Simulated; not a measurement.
**Molecular dynamics of BH4OF (part 1 of 3)**

The run: molecular dynamics of BH4OF. Method and program: RKS BLYP-D4/def2-mTZVP.

It belongs to a series of runs on one base structure; here: dynamics from the highest image of the converged band. Figures and captions count atoms from 1; the log counts them from 0 in places.

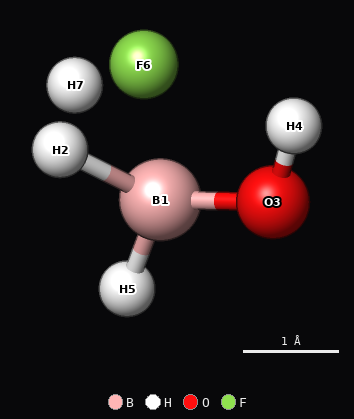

Fig. 1: The structure as given in the input (ball-and-stick view, seen at a tilt; atoms are numbered from 1 in the order of the input).

## Input
```yaml
crystal:
  periodic: [false, false, false]
  atoms:
    - { symbol: B, position_ang: [-0.057488, 0.060417, -0.072027] }
    - { symbol: H, position_ang: [-0.14205, -0.221484, 1.261566] }
    - { symbol: O, position_ang: [1.026473, -0.473627, -0.71331] }
    - { symbol: H, position_ang: [1.877591, -0.413722, -0.239866] }
    - { symbol: H, position_ang: [-1.132891, 0.022008, -0.570214] }
    - { symbol: F, position_ang: [0.228044, 1.686911, 0.480503] }
    - { symbol: H, position_ang: [0.02542, 0.789797, 1.243848] }
basis:
  gaussian: { orbitals: def2-mTZVP }
hamiltonian:
  xc: blyp
  dispersion: d4
md:
  timestep: 0.5
  n_steps: 200
  ensemble: nve
  temperature: 300.0
  initial_velocities: maxwell_boltzmann
  seed: 9153
```

Hardware: 1 thread of Arm Neoverse V2, 24 GiB of memory available, shared host.

Command:
```bash
dft run input.yaml --threads 1 --pin off --max-ram 2048MiB --backend cpu --events-out ev --progress --plain --runs-dir out
```

## Output
```
Engine: dft, aarch64-unknown-linux-gnu
Functional definition: BLYP
  parameter beta = 0.0042
  parameter a = 0.04918
  parameter b = 0.132
  parameter c = 0.2533
  parameter d = 0.349
  exchange = b88_x(beta = beta)
  correlation = lyp_c(a = a, b = b, c = c, d = d)
645 factors; their error is unknown
mean field evaluation 1: about -5499.5387 eV, gradient 6.5e1 eV
mean field evaluation 2: about -5466.5370 eV, gradient 1.4e2 eV
mean field evaluation 4: about -5506.0446 eV, gradient 1.4e1 eV
mean field evaluation 8: about -5506.3459 eV, gradient 1.3e-1 eV
mean field evaluation 16: about -5506.3286 eV, gradient 2.2e-5 eV
mean field -5506.32862695 eV, -202.3538447169 hartree, gradient 2.2e-5 eV, S^2 0.000000; 0 other end points of the search recorded, 0 dependent functions left out
the calculation of the forces begins
reference -5506.32891463 eV, -202.3538552890 hartree; 13, 13 occupied and 61, 61 virtual orbitals, 645 factors
md step     0: t =     0.00 fs  T =   300.0 K  F+E_penalty+E_count = -5506.47924209 eV  E_kin = 0.193890 eV  conserved = -5506.28535209 eV  (26 SCF iters)
these checks for a lower state are left out or cut short: starts, cluster_reference, orbital_swaps, neighbouring_geometries, increment
645 factors; their error is unknown
mean field -5506.32002794 eV, -202.3535287089 hartree, gradient 8.0e-6 eV, S^2 0.000000; 0 other end points of the search recorded, 0 dependent functions left out
the calculation of the forces begins
reference -5506.32031504 eV, -202.3535392597 hartree; 13, 13 occupied and 61, 61 virtual orbitals, 645 factors
md step     1: t =     0.50 fs  T =   287.3 K  F+E_penalty+E_count = -5506.47092544 eV  E_kin = 0.185700 eV  conserved = -5506.28522560 eV  (31 SCF iters, 3 dispersion substeps)
[... from here on the SCF iterations and repeated set-up lines of each step are left out, up to the last step ...]
md step     2: t =     1.00 fs  T =   253.7 K  F+E_penalty+E_count = -5506.44864553 eV  E_kin = 0.163958 eV  conserved = -5506.28468724 eV  (31 SCF iters, 3 dispersion substeps)
md step     3: t =     1.50 fs  T =   212.0 K  F+E_penalty+E_count = -5506.42101619 eV  E_kin = 0.137045 eV  conserved = -5506.28397107 eV  (31 SCF iters, 3 dispersion substeps)
md step     4: t =     2.00 fs  T =   178.9 K  F+E_penalty+E_count = -5506.39910888 eV  E_kin = 0.115609 eV  conserved = -5506.28349996 eV  (32 SCF iters, 3 dispersion substeps)
md step     5: t =     2.50 fs  T =   164.9 K  F+E_penalty+E_count = -5506.39012852 eV  E_kin = 0.106567 eV  conserved = -5506.28356116 eV  (32 SCF iters, 3 dispersion substeps)
md step     6: t =     3.00 fs  T =   168.9 K  F+E_penalty+E_count = -5506.39320838 eV  E_kin = 0.109165 eV  conserved = -5506.28404318 eV  (32 SCF iters, 3 dispersion substeps)
md step     7: t =     3.50 fs  T =   180.2 K  F+E_penalty+E_count = -5506.40099842 eV  E_kin = 0.116439 eV  conserved = -5506.28455901 eV  (31 SCF iters, 3 dispersion substeps)
md step     8: t =     4.00 fs  T =   186.5 K  F+E_penalty+E_count = -5506.40535066 eV  E_kin = 0.120556 eV  conserved = -5506.28479421 eV  (31 SCF iters, 3 dispersion substeps)
md step     9: t =     4.50 fs  T =   181.8 K  F+E_penalty+E_count = -5506.40215920 eV  E_kin = 0.117468 eV  conserved = -5506.28469105 eV  (31 SCF iters, 3 dispersion substeps)
md step    10: t =     5.00 fs  T =   167.3 K  F+E_penalty+E_count = -5506.39251011 eV  E_kin = 0.108132 eV  conserved = -5506.28437846 eV  (31 SCF iters, 3 dispersion substeps)
md step    11: t =     5.50 fs  T =   149.9 K  F+E_penalty+E_count = -5506.38092028 eV  E_kin = 0.096896 eV  conserved = -5506.28402441 eV  (30 SCF iters, 3 dispersion substeps)
md step    12: t =     6.00 fs  T =   137.8 K  F+E_penalty+E_count = -5506.37278060 eV  E_kin = 0.089031 eV  conserved = -5506.28374984 eV  (30 SCF iters, 3 dispersion substeps)
md step    13: t =     6.50 fs  T =   137.4 K  F+E_penalty+E_count = -5506.37238715 eV  E_kin = 0.088773 eV  conserved = -5506.28361442 eV  (31 SCF iters, 3 dispersion substeps)
md step    14: t =     7.00 fs  T =   152.0 K  F+E_penalty+E_count = -5506.38188466 eV  E_kin = 0.098249 eV  conserved = -5506.28363532 eV  (30 SCF iters, 3 dispersion substeps)
md step    15: t =     7.50 fs  T =   181.2 K  F+E_penalty+E_count = -5506.40090958 eV  E_kin = 0.117105 eV  conserved = -5506.28380476 eV  (30 SCF iters, 3 dispersion substeps)
md step    16: t =     8.00 fs  T =   220.7 K  F+E_penalty+E_count = -5506.42670407 eV  E_kin = 0.142614 eV  conserved = -5506.28409034 eV  (27 SCF iters, 3 dispersion substeps)
md step    17: t =     8.50 fs  T =   263.5 K  F+E_penalty+E_count = -5506.45474872 eV  E_kin = 0.170332 eV  conserved = -5506.28441716 eV  (30 SCF iters, 3 dispersion substeps)
md step    18: t =     9.00 fs  T =   302.7 K  F+E_penalty+E_count = -5506.48027428 eV  E_kin = 0.195619 eV  conserved = -5506.28465514 eV  (30 SCF iters, 3 dispersion substeps)
md step    19: t =     9.50 fs  T =   334.2 K  F+E_penalty+E_count = -5506.50064578 eV  E_kin = 0.215980 eV  conserved = -5506.28466583 eV  (30 SCF iters, 3 dispersion substeps)
md step    20: t =    10.00 fs  T =   360.0 K  F+E_penalty+E_count = -5506.51707543 eV  E_kin = 0.232675 eV  conserved = -5506.28440083 eV  (30 SCF iters, 3 dispersion substeps)
md step    21: t =    10.50 fs  T =   387.7 K  F+E_penalty+E_count = -5506.53453068 eV  E_kin = 0.250550 eV  conserved = -5506.28398086 eV  (30 SCF iters, 3 dispersion substeps)
md step    22: t =    11.00 fs  T =   427.6 K  F+E_penalty+E_count = -5506.56003388 eV  E_kin = 0.276340 eV  conserved = -5506.28369425 eV  (31 SCF iters, 3 dispersion substeps)
md step    23: t =    11.50 fs  T =   487.5 K  F+E_penalty+E_count = -5506.59879947 eV  E_kin = 0.315047 eV  conserved = -5506.28375238 eV  (29 SCF iters, 3 dispersion substeps)
md step    24: t =    12.00 fs  T =   568.0 K  F+E_penalty+E_count = -5506.65111984 eV  E_kin = 0.367083 eV  conserved = -5506.28403704 eV  (30 SCF iters, 3 dispersion substeps)
md step    25: t =    12.50 fs  T =   664.6 K  F+E_penalty+E_count = -5506.71377340 eV  E_kin = 0.429532 eV  conserved = -5506.28424117 eV  (30 SCF iters, 3 dispersion substeps)
md step    26: t =    13.00 fs  T =   773.4 K  F+E_penalty+E_count = -5506.78412736 eV  E_kin = 0.499866 eV  conserved = -5506.28426167 eV  (30 SCF iters, 3 dispersion substeps)
md step    27: t =    13.50 fs  T =   893.3 K  F+E_penalty+E_count = -5506.86163517 eV  E_kin = 0.577353 eV  conserved = -5506.28428182 eV  (30 SCF iters, 3 dispersion substeps)
md step    28: t =    14.00 fs  T =  1023.0 K  F+E_penalty+E_count = -5506.94557103 eV  E_kin = 0.661133 eV  conserved = -5506.28443826 eV  (30 SCF iters, 3 dispersion substeps)
md step    29: t =    14.50 fs  T =  1158.5 K  F+E_penalty+E_count = -5507.03336127 eV  E_kin = 0.748757 eV  conserved = -5506.28460436 eV  (30 SCF iters, 3 dispersion substeps)
md step    30: t =    15.00 fs  T =  1296.4 K  F+E_penalty+E_count = -5507.12241366 eV  E_kin = 0.837838 eV  conserved = -5506.28457608 eV  (30 SCF iters, 3 dispersion substeps)
md step    31: t =    15.50 fs  T =  1436.9 K  F+E_penalty+E_count = -5507.21300042 eV  E_kin = 0.928681 eV  conserved = -5506.28431944 eV  (30 SCF iters, 3 dispersion substeps)
md step    32: t =    16.00 fs  T =  1585.6 K  F+E_penalty+E_count = -5507.30875572 eV  E_kin = 1.024769 eV  conserved = -5506.28398694 eV  (30 SCF iters, 3 dispersion substeps)
md step    33: t =    16.50 fs  T =  1749.4 K  F+E_penalty+E_count = -5507.41443347 eV  E_kin = 1.130645 eV  conserved = -5506.28378807 eV  (30 SCF iters, 3 dispersion substeps)
md step    34: t =    17.00 fs  T =  1932.3 K  F+E_penalty+E_count = -5507.53271818 eV  E_kin = 1.248855 eV  conserved = -5506.28386312 eV  (26 SCF iters, 3 dispersion substeps)
md step    35: t =    17.50 fs  T =  2132.0 K  F+E_penalty+E_count = -5507.66217370 eV  E_kin = 1.377939 eV  conserved = -5506.28423424 eV  (30 SCF iters, 3 dispersion substeps)
md step    36: t =    18.00 fs  T =  2340.1 K  F+E_penalty+E_count = -5507.79723965 eV  E_kin = 1.512410 eV  conserved = -5506.28483002 eV  (30 SCF iters, 3 dispersion substeps)
md step    37: t =    18.50 fs  T =  2543.5 K  F+E_penalty+E_count = -5507.92939194 eV  E_kin = 1.643889 eV  conserved = -5506.28550341 eV  (30 SCF iters, 3 dispersion substeps)
md step    38: t =    19.00 fs  T =  2728.0 K  F+E_penalty+E_count = -5508.04911005 eV  E_kin = 1.763093 eV  conserved = -5506.28601674 eV  (30 SCF iters, 3 dispersion substeps)
md step    39: t =    19.50 fs  T =  2883.0 K  F+E_penalty+E_count = -5508.14941552 eV  E_kin = 1.863311 eV  conserved = -5506.28610495 eV  (29 SCF iters, 3 dispersion substeps)
md step    40: t =    20.00 fs  T =  3008.5 K  F+E_penalty+E_count = -5508.23002585 eV  E_kin = 1.944394 eV  conserved = -5506.28563201 eV  (31 SCF iters, 3 dispersion substeps)
md step    41: t =    20.50 fs  T =  3117.0 K  F+E_penalty+E_count = -5508.29928122 eV  E_kin = 2.014501 eV  conserved = -5506.28477979 eV  (30 SCF iters, 3 dispersion substeps)
md step    42: t =    21.00 fs  T =  3228.5 K  F+E_penalty+E_count = -5508.37080435 eV  E_kin = 2.086609 eV  conserved = -5506.28419564 eV  (30 SCF iters, 5 dispersion substeps)
md step    43: t =    21.50 fs  T =  3355.7 K  F+E_penalty+E_count = -5508.45342228 eV  E_kin = 2.168798 eV  conserved = -5506.28462404 eV  (29 SCF iters, 5 dispersion substeps)
md step    44: t =    22.00 fs  T =  3488.5 K  F+E_penalty+E_count = -5508.54059739 eV  E_kin = 2.254628 eV  conserved = -5506.28596897 eV  (29 SCF iters, 5 dispersion substeps)
md step    45: t =    22.50 fs  T =  3597.4 K  F+E_penalty+E_count = -5508.61216760 eV  E_kin = 2.324969 eV  conserved = -5506.28719910 eV  (30 SCF iters, 5 dispersion substeps)
md step    46: t =    23.00 fs  T =  3654.3 K  F+E_penalty+E_count = -5508.64924389 eV  E_kin = 2.361760 eV  conserved = -5506.28748402 eV  (30 SCF iters, 5 dispersion substeps)
md step    47: t =    23.50 fs  T =  3651.4 K  F+E_penalty+E_count = -5508.64678735 eV  E_kin = 2.359925 eV  conserved = -5506.28686206 eV  (30 SCF iters, 5 dispersion substeps)
md step    48: t =    24.00 fs  T =  3602.1 K  F+E_penalty+E_count = -5508.61389613 eV  E_kin = 2.328047 eV  conserved = -5506.28584950 eV  (30 SCF iters, 5 dispersion substeps)
md step    49: t =    24.50 fs  T =  3529.9 K  F+E_penalty+E_count = -5508.56631412 eV  E_kin = 2.281393 eV  conserved = -5506.28492081 eV  (30 SCF iters, 5 dispersion substeps)
md step    50: t =    25.00 fs  T =  3457.3 K  F+E_penalty+E_count = -5508.51881353 eV  E_kin = 2.234484 eV  conserved = -5506.28433000 eV  (30 SCF iters, 5 dispersion substeps)
md step    51: t =    25.50 fs  T =  3399.0 K  F+E_penalty+E_count = -5508.48091022 eV  E_kin = 2.196752 eV  conserved = -5506.28415834 eV  (30 SCF iters, 5 dispersion substeps)
md step    52: t =    26.00 fs  T =  3359.3 K  F+E_penalty+E_count = -5508.45554292 eV  E_kin = 2.171129 eV  conserved = -5506.28441405 eV  (26 SCF iters, 5 dispersion substeps)
md step    53: t =    26.50 fs  T =  3332.6 K  F+E_penalty+E_count = -5508.43890785 eV  E_kin = 2.153881 eV  conserved = -5506.28502649 eV  (30 SCF iters, 5 dispersion substeps)
md step    54: t =    27.00 fs  T =  3304.8 K  F+E_penalty+E_count = -5508.42163723 eV  E_kin = 2.135901 eV  conserved = -5506.28573673 eV  (30 SCF iters, 5 dispersion substeps)
md step    55: t =    27.50 fs  T =  3260.4 K  F+E_penalty+E_count = -5508.39322062 eV  E_kin = 2.107165 eV  conserved = -5506.28605557 eV  (30 SCF iters, 5 dispersion substeps)
md step    56: t =    28.00 fs  T =  3193.9 K  F+E_penalty+E_count = -5508.34971366 eV  E_kin = 2.064212 eV  conserved = -5506.28550178 eV  (30 SCF iters, 5 dispersion substeps)
md step    57: t =    28.50 fs  T =  3119.9 K  F+E_penalty+E_count = -5508.30053761 eV  E_kin = 2.016376 eV  conserved = -5506.28416186 eV  (30 SCF iters, 5 dispersion substeps)
md step    58: t =    29.00 fs  T =  3068.6 K  F+E_penalty+E_count = -5508.26627169 eV  E_kin = 1.983257 eV  conserved = -5506.28301436 eV  (30 SCF iters, 5 dispersion substeps)
md step    59: t =    29.50 fs  T =  3064.9 K  F+E_penalty+E_count = -5508.26398338 eV  E_kin = 1.980872 eV  conserved = -5506.28311140 eV  (30 SCF iters, 5 dispersion substeps)
md step    60: t =    30.00 fs  T =  3106.6 K  F+E_penalty+E_count = -5508.29219159 eV  E_kin = 2.007823 eV  conserved = -5506.28436842 eV  (30 SCF iters, 5 dispersion substeps)
md step    61: t =    30.50 fs  T =  3165.9 K  F+E_penalty+E_count = -5508.33188532 eV  E_kin = 2.046118 eV  conserved = -5506.28576710 eV  (30 SCF iters, 5 dispersion substeps)
md step    62: t =    31.00 fs  T =  3210.1 K  F+E_penalty+E_count = -5508.36118307 eV  E_kin = 2.074701 eV  conserved = -5506.28648175 eV  (30 SCF iters, 5 dispersion substeps)
md step    63: t =    31.50 fs  T =  3220.9 K  F+E_penalty+E_count = -5508.36805140 eV  E_kin = 2.081691 eV  conserved = -5506.28636019 eV  (31 SCF iters, 5 dispersion substeps)
md step    64: t =    32.00 fs  T =  3199.1 K  F+E_penalty+E_count = -5508.35330029 eV  E_kin = 2.067611 eV  conserved = -5506.28568978 eV  (31 SCF iters, 5 dispersion substeps)
md step    65: t =    32.50 fs  T =  3159.0 K  F+E_penalty+E_count = -5508.32653565 eV  E_kin = 2.041678 eV  conserved = -5506.28485725 eV  (31 SCF iters, 5 dispersion substeps)
md step    66: t =    33.00 fs  T =  3119.3 K  F+E_penalty+E_count = -5508.30015502 eV  E_kin = 2.015978 eV  conserved = -5506.28417736 eV  (31 SCF iters, 5 dispersion substeps)
md step    67: t =    33.50 fs  T =  3095.4 K  F+E_penalty+E_count = -5508.28440004 eV  E_kin = 2.000548 eV  conserved = -5506.28385208 eV  (30 SCF iters, 5 dispersion substeps)
md step    68: t =    34.00 fs  T =  3094.8 K  F+E_penalty+E_count = -5508.28411944 eV  E_kin = 2.000145 eV  conserved = -5506.28397479 eV  (30 SCF iters, 5 dispersion substeps)
md step    69: t =    34.50 fs  T =  3114.3 K  F+E_penalty+E_count = -5508.29722709 eV  E_kin = 2.012743 eV  conserved = -5506.28448367 eV  (30 SCF iters, 5 dispersion substeps)
md step    70: t =    35.00 fs  T =  3142.1 K  F+E_penalty+E_count = -5508.31581545 eV  E_kin = 2.030714 eV  conserved = -5506.28510162 eV  (26 SCF iters, 5 dispersion substeps)
md step    71: t =    35.50 fs  T =  3164.7 K  F+E_penalty+E_count = -5508.33071120 eV  E_kin = 2.045319 eV  conserved = -5506.28539173 eV  (30 SCF iters, 5 dispersion substeps)
md step    72: t =    36.00 fs  T =  3176.5 K  F+E_penalty+E_count = -5508.33803559 eV  E_kin = 2.052942 eV  conserved = -5506.28509359 eV  (30 SCF iters, 5 dispersion substeps)
md step    73: t =    36.50 fs  T =  3184.3 K  F+E_penalty+E_count = -5508.34259513 eV  E_kin = 2.058041 eV  conserved = -5506.28455443 eV  (30 SCF iters, 5 dispersion substeps)
md step    74: t =    37.00 fs  T =  3199.7 K  F+E_penalty+E_count = -5508.35244809 eV  E_kin = 2.067943 eV  conserved = -5506.28450523 eV  (32 SCF iters, 5 dispersion substeps)
md step    75: t =    37.50 fs  T =  3223.9 K  F+E_penalty+E_count = -5508.36863300 eV  E_kin = 2.083575 eV  conserved = -5506.28505804 eV  (32 SCF iters, 5 dispersion substeps)
md step    76: t =    38.00 fs  T =  3246.3 K  F+E_penalty+E_count = -5508.38358449 eV  E_kin = 2.098074 eV  conserved = -5506.28551007 eV  (32 SCF iters, 5 dispersion substeps)
md step    77: t =    38.50 fs  T =  3257.3 K  F+E_penalty+E_count = -5508.39062595 eV  E_kin = 2.105214 eV  conserved = -5506.28541214 eV  (32 SCF iters, 5 dispersion substeps)
md step    78: t =    39.00 fs  T =  3257.7 K  F+E_penalty+E_count = -5508.39050188 eV  E_kin = 2.105436 eV  conserved = -5506.28506596 eV  (31 SCF iters, 5 dispersion substeps)
md step    79: t =    39.50 fs  T =  3253.7 K  F+E_penalty+E_count = -5508.38774595 eV  E_kin = 2.102848 eV  conserved = -5506.28489772 eV  (31 SCF iters, 5 dispersion substeps)
md step    80: t =    40.00 fs  T =  3249.0 K  F+E_penalty+E_count = -5508.38473552 eV  E_kin = 2.099796 eV  conserved = -5506.28493904 eV  (31 SCF iters, 5 dispersion substeps)
md step    81: t =    40.50 fs  T =  3242.8 K  F+E_penalty+E_count = -5508.38082321 eV  E_kin = 2.095834 eV  conserved = -5506.28498959 eV  (31 SCF iters, 5 dispersion substeps)
md step    82: t =    41.00 fs  T =  3233.8 K  F+E_penalty+E_count = -5508.37495825 eV  E_kin = 2.090000 eV  conserved = -5506.28495823 eV  (31 SCF iters, 5 dispersion substeps)
md step    83: t =    41.50 fs  T =  3221.7 K  F+E_penalty+E_count = -5508.36712496 eV  E_kin = 2.082187 eV  conserved = -5506.28493840 eV  (31 SCF iters, 5 dispersion substeps)
md step    84: t =    42.00 fs  T =  3206.2 K  F+E_penalty+E_count = -5508.35718392 eV  E_kin = 2.072139 eV  conserved = -5506.28504482 eV  (31 SCF iters, 5 dispersion substeps)
md step    85: t =    42.50 fs  T =  3184.5 K  F+E_penalty+E_count = -5508.34336980 eV  E_kin = 2.058146 eV  conserved = -5506.28522390 eV  (30 SCF iters, 5 dispersion substeps)
md step    86: t =    43.00 fs  T =  3153.6 K  F+E_penalty+E_count = -5508.32333640 eV  E_kin = 2.038142 eV  conserved = -5506.28519460 eV  (30 SCF iters, 5 dispersion substeps)
md step    87: t =    43.50 fs  T =  3115.8 K  F+E_penalty+E_count = -5508.29838603 eV  E_kin = 2.013733 eV  conserved = -5506.28465300 eV  (26 SCF iters, 5 dispersion substeps)
md step    88: t =    44.00 fs  T =  3084.8 K  F+E_penalty+E_count = -5508.27745242 eV  E_kin = 1.993699 eV  conserved = -5506.28375365 eV  (30 SCF iters, 5 dispersion substeps)
md step    89: t =    44.50 fs  T =  3080.2 K  F+E_penalty+E_count = -5508.27403233 eV  E_kin = 1.990717 eV  conserved = -5506.28331569 eV  (30 SCF iters, 5 dispersion substeps)
md step    90: t =    45.00 fs  T =  3110.2 K  F+E_penalty+E_count = -5508.29415231 eV  E_kin = 2.010143 eV  conserved = -5506.28400948 eV  (31 SCF iters, 5 dispersion substeps)
md step    91: t =    45.50 fs  T =  3159.2 K  F+E_penalty+E_count = -5508.32717676 eV  E_kin = 2.041804 eV  conserved = -5506.28537314 eV  (31 SCF iters, 5 dispersion substeps)
md step    92: t =    46.00 fs  T =  3197.0 K  F+E_penalty+E_count = -5508.35251245 eV  E_kin = 2.066229 eV  conserved = -5506.28628379 eV  (31 SCF iters, 5 dispersion substeps)
md step    93: t =    46.50 fs  T =  3202.5 K  F+E_penalty+E_count = -5508.35588071 eV  E_kin = 2.069747 eV  conserved = -5506.28613365 eV  (32 SCF iters, 5 dispersion substeps)
md step    94: t =    47.00 fs  T =  3177.5 K  F+E_penalty+E_count = -5508.33878761 eV  E_kin = 2.053640 eV  conserved = -5506.28514787 eV  (32 SCF iters, 5 dispersion substeps)
md step    95: t =    47.50 fs  T =  3143.5 K  F+E_penalty+E_count = -5508.31565495 eV  E_kin = 2.031658 eV  conserved = -5506.28399727 eV  (31 SCF iters, 5 dispersion substeps)
md step    96: t =    48.00 fs  T =  3126.2 K  F+E_penalty+E_count = -5508.30377261 eV  E_kin = 2.020436 eV  conserved = -5506.28333687 eV  (32 SCF iters, 5 dispersion substeps)
md step    97: t =    48.50 fs  T =  3140.7 K  F+E_penalty+E_count = -5508.31326983 eV  E_kin = 2.029812 eV  conserved = -5506.28345791 eV  (31 SCF iters, 3 dispersion substeps)
md step    98: t =    49.00 fs  T =  3184.8 K  F+E_penalty+E_count = -5508.34254396 eV  E_kin = 2.058345 eV  conserved = -5506.28419911 eV  (30 SCF iters, 3 dispersion substeps)
md step    99: t =    49.50 fs  T =  3242.0 K  F+E_penalty+E_count = -5508.38044776 eV  E_kin = 2.095281 eV  conserved = -5506.28516628 eV  (30 SCF iters, 3 dispersion substeps)
md step   100: t =    50.00 fs  T =  3289.8 K  F+E_penalty+E_count = -5508.41215463 eV  E_kin = 2.126172 eV  conserved = -5506.28598271 eV  (30 SCF iters, 3 dispersion substeps)
md step   101: t =    50.50 fs  T =  3309.4 K  F+E_penalty+E_count = -5508.42520368 eV  E_kin = 2.138870 eV  conserved = -5506.28633353 eV  (30 SCF iters, 3 dispersion substeps)
md step   102: t =    51.00 fs  T =  3293.8 K  F+E_penalty+E_count = -5508.41475658 eV  E_kin = 2.128813 eV  conserved = -5506.28594391 eV  (30 SCF iters, 3 dispersion substeps)
```

Cost: the BLYP-D4/def2-mTZVP dynamics run behind this (7 atoms in its input) took 4.3 min of wall time on one thread of Arm Neoverse V2. The machine was shared, so the time is rough. The program was a development build.
